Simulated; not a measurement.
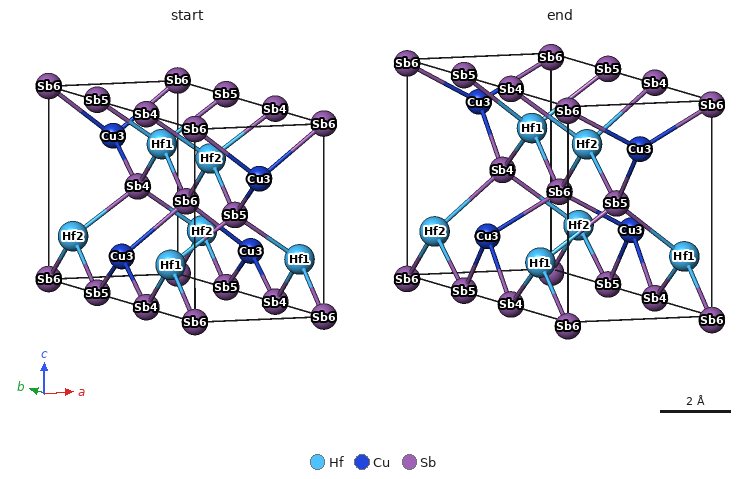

The structure of solid Hf₂CuSb₃ (built on the Cu2GeS3-44 type type) before (left) and after (right) a relaxation, at one scale.

A ball-and-stick model of the conventional cell (2 times the calculation's cell), seen slightly off an axis. Lengths and directions refer to the drawn axes.

These are results of DFT, PBEsol, plane waves, PAW, not measurements.

Input
```yaml
crystal:
  lattice:
    - [-1.9898705, 5.90101298, 2.79971778]
    - [1.9898705, -5.90101298, 2.79971778]
    - [1.9898705, 5.90101298, -2.79971778]
  atoms:
    - { symbol: Hf, position: [0.42682841, 0.26013273, 0.16669568] }
    - { symbol: Hf, position: [0.09343705, 0.26013273, 0.83330432] }
    - { symbol: Cu, position: [0.72944476, 0.22944476, 0.5] }
    - { symbol: Sb, position: [0.33632323, 0.00413912, 0.33218411] }
    - { symbol: Sb, position: [0.67195501, 0.00413912, 0.66781589] }
    - { symbol: Sb, position: [0.00100953, 0.00100953, 0.0] }
kpoints:
  mp_grid: { grid: [6, 6, 6] }
hamiltonian:
  xc: pbesol
scf:
  occupations: { method: fermi_dirac, width: 0.03 }
relax:
  f_tol: 0.01
  cell: {}
  max_steps: 120
```

Launched with:
```bash
dft run input.yaml --threads 2 --pin off --max-ram 2211MiB --backend cpu --events-out ev --progress --plain --runs-dir out
```

What changed between the two?

Answer. The run was cut off at its time limit before the relaxation converged, so the last structure is only a point on the way. Over 10 accepted moves (11 points after the start) the energy falls by 6.308 eV per cell of the calculation. The largest force component goes from 4.3 to 0.0054 eV/Å. Pressure: 44.00 GPa at the start and −0.02 GPa at the end. The SCF was repeated once at an unchanged geometry on a basis and grid sized afresh for the cell, which shifted the energy by 51.6 meV per cell of the calculation at most. The largest move relative to the cell is that of Cu3, 0.37 Å along +c. Largest moves by element: Cu 0.37 Å, Sb 0.29 Å, Hf 0.14 Å. The volume changes by +37.1 %, with a 3.980 → 4.443 Å (+11.6 %), b 11.802 → 12.979 Å (+10.0 %), c 5.599 → 6.253 Å (+11.7 %). Some distances before and after: Hf1–Sb5 2.414 → 2.793 Å, Hf1–Sb4 2.423 → 2.794 Å, Hf1–Sb6 2.445 → 2.744 Å, Cu3–Sb4 2.348 → 2.595 Å. Bond angles that change, for instance: Sb4–Cu3–Sb5 115.0° → 93.6°, Sb6–Cu3–Sb6 105.2° → 123.1°, Cu3–Sb6–Cu3 105.2° → 123.1°. The space group stays Imm2 (No. 44).

Time and hardware: the PBEsol relaxation behind this (6 atoms in its input) was stopped at its time limit after 9.3 min of wall time on 2 threads of Arm Neoverse N1, with a peak memory of 0.75 GiB. The host was shared, and the program was a development build.
